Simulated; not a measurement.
# CuO2: magnetic order and moments, part 2 of 2

The task, for CuO2: test the held total moment.

DFT PBE, scalar-relativistic, plane waves, PAW. Earlier steps stand in the parts before.

### Step 7. Held total moment: 1.25 μB

input.yaml

```yaml
crystal:
  lattice:
    - [0.0, 2.4240690854, 2.4240690854]
    - [2.4240690854, 0.0, 2.4240690854]
    - [2.4240690854, 2.4240690854, 0.0]
  atoms:
    - { symbol: Cu, position: [0.0, 0.0, 0.0] }
    - { symbol: O, position: [0.25, 0.25, 0.25] }
    - { symbol: O, position: [0.75, 0.75, 0.75] }
basis:
  ecutwfc: 420
kpoints:
  mp_grid: { grid: [14, 14, 14] }
hamiltonian:
  xc: pbe
scf:
  occupations: { method: gaussian, width: 0.1 }
  lower_state_search: "off"
output:
  forces: true
  stress: true
  eigenvalues: true
magnetization:
  spin_polarized: true
  initial_magnetization: 1.25
  spin_locking: { lock_magnetization: hard }
```

Launch:

```console
> dft run input.yaml --threads 1 --pin off --max-ram 2560MiB --backend cpu --events-out ev --progress --plain --runs-dir out
```

Output, shortened:

```text
[...]
SCF converged after 11 iterations
Stability checked in part: among states of this total moment the steps that led to this state did not find it unstable. No probe was made; neither looks for a lower state of another moment (fixed_total_moment; see scf.lower_state_search)
Magnetization: 1.2500 μB (16.1250 up, 14.8750 down)
Absolute magnetization: 1.3109 μB (∫|ρ↑−ρ↓|, with the PAW one-centre terms)
Spin contamination: 0.0027 ħ² per cell (⟨S²⟩ above its minimum at these occupations)
Per-site moments (μB) at R_I (Å): [(0.40934642320813736, 0.8659634810000254), (0.4160728716446945, 0.8659634810000254), (0.4160728716446942, 0.8659634810000254)]
Free energy (F): -7754.481436 eV
[...]
E sigma→0 (E₀):  -7754.469473 eV
Entropy (-TS):   -0.023926 eV (-7.975 meV/atom)
Fermi energy:    9.584962 (↑ 9.367720, ↓ 9.802203) eV
[...]
--- Forces (eV/Å), atoms counted from 1 ---
  atom   1  Cu    -0.00000000     0.00000000    -0.00000000
  atom   2  O      0.00000000    -0.00000000    -0.00000000
  atom   3  O      0.00000000     0.00000000    -0.00000000
[...]
--- Stress (GPa, compression-positive) ---
       -1.296829      -0.000000       0.000000
       -0.000000      -1.296829      -0.000000
       -0.000000      -0.000000      -1.296829
  P = ⅓ Tr σ = -1.2968 GPa (-12.968 kbar)
--- Band table (eV; the first three rows and the last of 208) ---
  k-point 0 ↑: bands = ["-103.7824", "-61.1121", "-61.1121", "-61.1121", "-10.3978", "-6.6225", "3.6275", "3.6275", "3.6275", "6.6328", "6.6328", "8.1952", "8.1952", "8.1952", "9.1711", "9.1711", "9.1711", "15.0928", "21.3951", "21.3951", "21.3951"]
[...]
```

Wall time 16 s (1 thread of Intel Xeon at 2.50GHz (Skylake/Cascade Lake), shared host); peak memory 0.4 GiB.

Read-out: -2584.8232 eV/atom at zero smearing, pressure -1.30 GPa and no gap on the mesh. Site moments in spheres: Cu +0.41, O +0.42 (×2) μB; cell moment 1.25 μB.

### Step 8. Held total moment set to 1.5 μB

input.yaml, as its differences from that of step 7:

```diff
@@ -24,3 +24,3 @@
   spin_polarized: true
-  initial_magnetization: 1.25
+  initial_magnetization: 1.5
   spin_locking: { lock_magnetization: hard }
```

Launch:

```console
> dft run input.yaml --threads 1 --pin off --max-ram 2560MiB --backend cpu --events-out ev --progress --plain --runs-dir out
```

Output, shortened:

```text
[...]
SCF converged after 11 iterations
Stability checked in part: among states of this total moment the steps that led to this state did not find it unstable. No probe was made; neither looks for a lower state of another moment (fixed_total_moment; see scf.lower_state_search)
Magnetization: 1.5000 μB (16.2500 up, 14.7500 down)
Absolute magnetization: 1.5698 μB (∫|ρ↑−ρ↓|, with the PAW one-centre terms)
Spin contamination: 0.0037 ħ² per cell (⟨S²⟩ above its minimum at these occupations)
Per-site moments (μB) at R_I (Å): [(0.4867905617194292, 0.8659634810000254), (0.5004583273009793, 0.8659634810000254), (0.5004583273009794, 0.8659634810000254)]
Free energy (F): -7754.533228 eV
[...]
E sigma→0 (E₀):  -7754.525505 eV
Entropy (-TS):   -0.015445 eV (-5.148 meV/atom)
Fermi energy:    9.517416 (↑ 9.345303, ↓ 9.689528) eV
[...]
--- Forces (eV/Å), atoms counted from 1 ---
  atom   1  Cu    -0.00000000     0.00000000    -0.00000000
  atom   2  O     -0.00000000     0.00000000     0.00000000
  atom   3  O      0.00000000     0.00000000     0.00000000
[...]
--- Stress (GPa, compression-positive) ---
       -1.057150       0.000000       0.000000
       -0.000000      -1.057150       0.000000
        0.000000       0.000000      -1.057150
  P = ⅓ Tr σ = -1.0571 GPa (-10.571 kbar)
--- Band table (eV; the first three rows and the last of 208) ---
  k-point 0 ↑: bands = ["-103.8179", "-61.1465", "-61.1465", "-61.1465", "-10.4552", "-6.6967", "3.5812", "3.5812", "3.5812", "6.6206", "6.6206", "8.1255", "8.1255", "8.1255", "9.1128", "9.1128", "9.1128", "15.0722", "21.3933", "21.3933", "21.3933"]
[...]
```

It took 17 s on 1 thread of Intel Xeon at 2.50GHz (Skylake/Cascade Lake), shared host; peak memory 0.4 GiB.

This run gives -2584.8418 eV/atom at zero smearing, pressure -1.06 GPa and no gap on the mesh. Site moments in spheres: Cu +0.49, O +0.50 (×2) μB; cell moment 1.50 μB.

### Step 9. Held total moment set to 1.75 μB

input.yaml, as its differences from that of step 8:

```diff
@@ -24,3 +24,3 @@
   spin_polarized: true
-  initial_magnetization: 1.5
+  initial_magnetization: 1.75
   spin_locking: { lock_magnetization: hard }
```

Launch:

```console
> dft run input.yaml --threads 1 --pin off --max-ram 2560MiB --backend cpu --events-out ev --progress --plain --runs-dir out
```

Output:

```text
Warning: output.stress: scf.convergence.dr2_threshold = 1e-7 eV (the SCF's general default) is looser than the 3e-10 eV advised for a printed stress (1e-10 eV for each atom of the cell: 3). What an SCF threshold leaves in a stress goes as its square root, and in the free energy as the threshold itself, and one threshold admits the most on a small cell: of the crystals measured, under no hybrid functional and no lock of the moments, on runs that ended without the residual-converged pass, on stresses that held no estimate of that error, the worst erred by over 100 MPa in a component at 1e-7 eV an atom and by under 5 at 1e-10. Set scf.convergence.dr2_threshold to 3e-10 eV or tighter. The threshold is an SCF's pass mark: one that does not reach it within its budget of iterations ends unconverged, or closes short of it on a stop that the run arms, and scf.convergence.dr2_threshold's page says what that costs each kind of run
Warning: RAYON_NUM_THREADS=1 ignored (pool sized by the plan → 1); use --threads N
[... 9 set-up lines as earlier in the session ...]
Crystal: 3 atoms, lattice volume = 28.488 Å³
Basis set: ecut = 420 eV, 537 PW (Γ), exchange–correlation on 48×48×48 points (8 copies of the dense FFT grid, shifted against one another)
Bands: 21, of which v1, the nominal top of the filled ones, is band 16 counted from 1 (15 counted from 0)
[... 2 set-up lines as earlier in the session ...]
Magnetic group: BNS 225.116 (UNI 1618), of the structure as read, at distance tolerance 3.1e-5 Å
k-points: 104 of 2744
[... 6 set-up lines as earlier in the session ...]
Starting moments: Σ|m| = 1.75 μB on 3 of 3 sites
[... 2 set-up lines as earlier in the session ...]
SCF iter   1: F=—  HF=-7754.434198 eV  |F-HF|=—  |Δ(HF+E_count)|=         —  Δρ=6.84e-2 (↑3.00e-2 ↓6.84e-2)  dr2=1.99e0  dr2_m=1.38e-1  M=1.750 μB ∫|m|=1.769 μB  β_m=0.30  ethr=3.10e-3  ⟨swp⟩=4.3  Hψ=16626  notcnv=0
preconditioner: auto → Kerker (q_TF=auto, 2.767 Å⁻¹)  [metal: Δε(μ)=0.004 eV  Ē_g=16.428 eV  σ=0.100 eV  W_gap=0.02  n_scr=14 (ndim 8)  ℏωp=33.4 eV  f_vac=0.038  D(μ)=2.18/eV (n_scr^D=26)]
spin=Collinear: Kerker preconditioning applied to the charge; magnetization (m = ρ↑ − ρ↓) channel mixes plain (no charge-response kernel on spin).
SCF iter   2: F=—  HF=-7754.361096 eV  |F-HF|=—  |Δ(HF+E_count)|=   7.31e-2  Δρ=5.63e-2 (↑2.76e-2 ↓5.63e-2)  dr2=9.62e-1  dr2_m=8.41e-2  M=1.750 μB ∫|m|=1.779 μB  β_m=0.25  ethr=3.10e-3  ⟨swp⟩=2.1  Hψ=8085  notcnv=0  defer=154
SCF iter   3: F=—  HF=-7754.344313 eV  |F-HF|=—  |Δ(HF+E_count)|=   1.68e-2  Δρ=2.22e-2 (↑1.22e-2 ↓2.22e-2)  dr2=5.50e-2  dr2_m=3.03e-2  M=1.750 μB ∫|m|=1.782 μB  β_m=0.17  ethr=3.10e-3  ⟨swp⟩=2.1  Hψ=6752  notcnv=0  defer=183
SCF iter   4: F=—  HF=-7754.455621 eV  |F-HF|=—  |Δ(HF+E_count)|=   1.11e-1  Δρ=2.21e-2 (↑1.08e-2 ↓2.21e-2)  dr2=9.85e-2  dr2_m=2.06e-2  M=1.750 μB ∫|m|=1.792 μB  β_m=0.17  ethr=1.77e-4  ⟨swp⟩=2.0  Hψ=6346  notcnv=0  defer=183
SCF iter   5: F=—  HF=-7754.508699 eV  |F-HF|=—  |Δ(HF+E_count)|=   5.31e-2  Δρ=1.19e-2 (↑6.31e-3 ↓1.19e-2)  dr2=2.31e-2  dr2_m=8.76e-3  M=1.750 μB ∫|m|=1.799 μB  β_m=0.57  ethr=1.77e-4  ⟨swp⟩=2.0  Hψ=6750  notcnv=0  defer=183
SCF iter   6: F=—  HF=-7754.564502 eV  |F-HF|=—  |Δ(HF+E_count)|=   5.58e-2  Δρ=2.00e-3 (↑1.26e-3 ↓2.00e-3)  dr2=2.84e-3  dr2_m=7.60e-5  M=1.750 μB ∫|m|=1.824 μB  β_m=0.79  ethr=7.46e-5  ⟨swp⟩=2.0  Hψ=8926  notcnv=0  defer=180
SCF iter   7: F=—  HF=-7754.564973 eV  |F-HF|=—  |Δ(HF+E_count)|=   4.71e-4  Δρ=1.40e-3 (↑5.57e-4 ↓1.40e-3)  dr2=7.99e-4  dr2_m=6.09e-5  M=1.750 μB ∫|m|=1.825 μB  β_m=0.89  ethr=9.15e-6  ⟨swp⟩=1.4  Hψ=5112  notcnv=0  defer=183
SCF iter   8: F=—  HF=-7754.565196 eV  |F-HF|=—  |Δ(HF+E_count)|=   2.23e-4  Δρ=2.06e-4 (↑2.06e-4 ↓1.93e-4)  dr2=6.06e-5  dr2_m=2.22e-7  M=1.750 μB ∫|m|=1.825 μB  β_m=0.95  ethr=2.58e-6  ⟨swp⟩=1.3  Hψ=4266  notcnv=0  defer=184
SCF iter   9: F=—  HF=-7754.565272 eV  |F-HF|=—  |Δ(HF+E_count)|=   7.67e-5  Δρ=8.59e-5 (↑7.98e-5 ↓8.59e-5)  dr2=8.78e-6  dr2_m=2.99e-8  M=1.750 μB ∫|m|=1.825 μB  β_m=0.95  ethr=1.96e-7  ⟨swp⟩=2.1  Hψ=6261  notcnv=0  defer=184
SCF iter  10: F=—  HF=-7754.565286 eV  |F-HF|=—  |Δ(HF+E_count)|=   1.36e-5  Δρ=2.13e-5 (↑2.13e-5 ↓1.94e-5)  dr2=5.66e-7  dr2_m=2.26e-8  M=1.750 μB ∫|m|=1.825 μB  β_m=0.98  ethr=2.83e-8  ⟨swp⟩=2.0  Hψ=5883  notcnv=0  defer=184
SCF iter  11: F=-7754.565287 eV  HF=-7754.565287 eV  |F-HF|=7.58e-9  |Δ(HF+E_count)|=   1.24e-6  Δρ=6.93e-6 (↑2.66e-6 ↓6.93e-6)  dr2=7.65e-9  dr2_m=4.78e-9  M=1.750 μB ∫|m|=1.825 μB  ethr=3.23e-10  ⟨swp⟩=4.7  Hψ=18632  notcnv=0
SCF 1 converged in 11 iterations: F = -7754.565287 eV  dr2 = 7.65e-9
SCF converged after 11 iterations
Stability checked in part: among states of this total moment the steps that led to this state did not find it unstable. No probe was made; neither looks for a lower state of another moment (fixed_total_moment; see scf.lower_state_search)
Magnetization: 1.7500 μB (16.3750 up, 14.6250 down)
Absolute magnetization: 1.8246 μB (∫|ρ↑−ρ↓|, with the PAW one-centre terms)
Spin contamination: 0.0047 ħ² per cell (⟨S²⟩ above its minimum at these occupations)
Per-site moments (μB) at R_I (Å): [(0.5627613753176738, 0.8659634810000254), (0.5841661998528367, 0.8659634810000254), (0.5841661998528365, 0.8659634810000254)]
Free energy (F): -7754.565287 eV
Harris-Foulkes:  -7754.565287 eV  (|F-HF|=7.58e-9)
Internal energy: -7754.551868 eV  (E = F + TS)
E sigma→0 (E₀):  -7754.558577 eV
Entropy (-TS):   -0.013419 eV (-4.473 meV/atom)
Fermi energy:    9.429162 (↑ 9.338510, ↓ 9.519813) eV
--- Per-component energies (eV) ---
  E_band       = -482.707856
  E_kinetic    = 637.521768
  E_local      = -5327.128737  (includes V_loc(G=0)·N_el)
  E_nonlocal   = 479.445861
  E_hartree    = 2265.677338
  E_xc         = -233.954862
  E_vxc        = -299.670346  (∫ρ·V_xc dr)
  E_paw        = -1968.306137  (= ΣΔE_a)
  E_vpaw       = -504.239097  (= ΣTr[D̂ρ^β])
  E_aug_tail   = 0.004490  (compensation charges beyond the density's cutoff)
  E_ewald      = -3607.811588
  E_smearing   = -0.013419  (= −TS)
  E_closure    = -0.000000  (closes the sum)
  Σ components = -7754.565287   (vs F -7754.565287, Δ=0.00e0)
--- Forces (eV/Å), atoms counted from 1 ---
  atom   1  Cu    -0.00000000     0.00000000    -0.00000000
  atom   2  O      0.00000000     0.00000000    -0.00000000
  atom   3  O      0.00000000     0.00000000     0.00000000
  max |Σ_I F_I| component: 4.63e-17 eV/Å
--- Stress (GPa, compression-positive) ---
       -0.595622      -0.000000      -0.000000
       -0.000000      -0.595622       0.000000
        0.000000      -0.000000      -0.595622
  P = ⅓ Tr σ = -0.5956 GPa (-5.956 kbar)
--- Band table (eV; the first three rows and the last of 208) ---
  k-point 0 ↑: bands = ["-103.8491", "-61.1768", "-61.1768", "-61.1768", "-10.5070", "-6.7632", "3.5394", "3.5394", "3.5394", "6.6105", "6.6105", "8.0632", "8.0632", "8.0632", "9.0604", "9.0604", "9.0604", "15.0533", "21.3903", "21.3903", "21.3903"]
  k-point 1 ↑: bands = ["-103.8491", "-61.1769", "-61.1768", "-61.1768", "-10.4598", "-6.8176", "3.5706", "3.5706", "3.6255", "6.5733", "6.5733", "7.8341", "8.0284", "8.0284", "9.0348", "9.0594", "9.0594", "15.2611", "21.2377", "21.5195", "21.5195"]
  k-point 2 ↑: bands = ["-103.8491", "-61.1773", "-61.1769", "-61.1769", "-10.3207", "-6.9742", "3.6606", "3.6606", "3.8723", "6.4770", "6.4770", "7.3000", "7.9127", "7.9127", "8.8795", "9.0648", "9.0648", "15.8223", "20.9092", "21.8945", "21.8946"]
  k-point 103 ↓: bands = ["-103.0914", "-60.4448", "-60.4445", "-60.4439", "-7.6199", "-7.3836", "3.4096", "3.9431", "5.9276", "6.2246", "6.5206", "7.2148", "7.6399", "8.4537", "9.1162", "10.0038", "10.9760", "19.3896", "21.6944", "23.4401", "24.4540"]
```

Wall time 16 s (1 thread of Intel Xeon at 2.50GHz (Skylake/Cascade Lake), shared host); peak memory 0.39 GiB.

Result: -2584.8529 eV/atom at zero smearing, pressure -0.60 GPa and no gap on the mesh. Site moments in spheres: Cu +0.56, O +0.58 (×2) μB; cell moment 1.75 μB.

### Step 10. Held total moment: 2 μB

input.yaml, as its differences from that of step 9:

```diff
@@ -24,3 +24,3 @@
   spin_polarized: true
-  initial_magnetization: 1.75
+  initial_magnetization: 2.0
   spin_locking: { lock_magnetization: hard }
```

Launch:

```console
> dft run input.yaml --threads 1 --pin off --max-ram 2560MiB --backend cpu --events-out ev --progress --plain --runs-dir out
```

Output, shortened:

```text
[...]
SCF converged after 11 iterations
Stability checked in part: among states of this total moment the steps that led to this state did not find it unstable. No probe was made; neither looks for a lower state of another moment (fixed_total_moment; see scf.lower_state_search)
Magnetization: 2.0000 μB (16.5000 up, 14.5000 down)
Absolute magnetization: 2.0765 μB (∫|ρ↑−ρ↓|, with the PAW one-centre terms)
Spin contamination: 0.0058 ħ² per cell (⟨S²⟩ above its minimum at these occupations)
Per-site moments (μB) at R_I (Å): [(0.6432343922029005, 0.8659634810000254), (0.6646173930298629, 0.8659634810000254), (0.6646173930298632, 0.8659634810000254)]
Free energy (F): -7754.577622 eV
[...]
E sigma→0 (E₀):  -7754.572231 eV
Entropy (-TS):   -0.010782 eV (-3.594 meV/atom)
Fermi energy:    9.347548 (↑ 9.346320, ↓ 9.348777) eV
[...]
--- Forces (eV/Å), atoms counted from 1 ---
  atom   1  Cu    -0.00000000     0.00000000     0.00000000
  atom   2  O     -0.00000000     0.00000000    -0.00000000
  atom   3  O     -0.00000000    -0.00000000    -0.00000000
[...]
--- Stress (GPa, compression-positive) ---
       -0.018782       0.000000      -0.000000
        0.000000      -0.018782       0.000000
        0.000000      -0.000000      -0.018782
  P = ⅓ Tr σ = -0.0188 GPa (-0.188 kbar)
--- Band table (eV; the first three rows and the last of 208) ---
  k-point 0 ↑: bands = ["-103.9037", "-61.2301", "-61.2301", "-61.2301", "-10.5478", "-6.8149", "3.4962", "3.4962", "3.4962", "6.5812", "6.5812", "8.0146", "8.0146", "8.0146", "9.0006", "9.0006", "9.0006", "15.0358", "21.3846", "21.3846", "21.3846"]
[...]
```

Wall time 16 s (1 thread of Intel Xeon at 2.50GHz (Skylake/Cascade Lake), shared host); peak memory 0.4 GiB.

Result: -2584.8574 eV/atom at zero smearing, pressure -0.02 GPa and no gap on the mesh. Site moments in spheres: Cu +0.64, O +0.66 (×2) μB; cell moment 2.00 μB.

### Step 11. Summary: the held total moment

The total moment of the cell is held at each value, at fixed atoms.

```tsv
held moment (μB/cell)	energy above the lowest (meV/atom)	pressure (GPa)
0.00	88.8	-1.6
0.25	86.5	-1.6
0.50	79.7	-1.6
0.75	68.4	-1.5
1.00	53.0	-1.4
1.25	34.3	-1.3
1.50	15.6	-1.1
1.75	4.55	-0.6
2.00	0.00	0.0
```

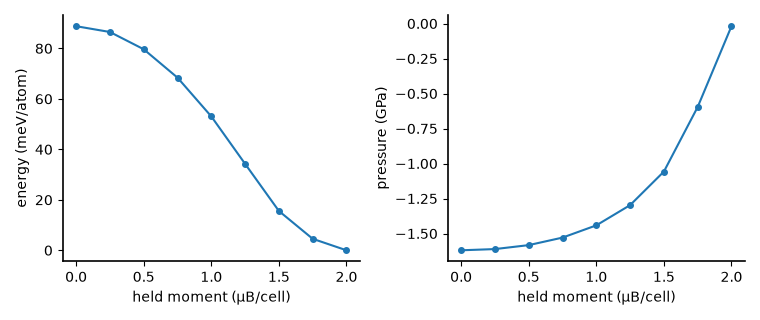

Energy above the lowest point and pressure against the held moment.

### Step 12. Results

The summary covers parts 1 to 2.

| quantity | value |
| --- | --- |
| held moment of lowest energy | 2.00 μB/cell |

What this shows: The energy is lowest at 2.00 μB per cell on this grid (the last point, so the minimum may lie beyond), 88.8 meV/atom under the state without net moment. The pressure climbs by 1.6 GPa from the first to the last point: a larger moment wants a larger cell.
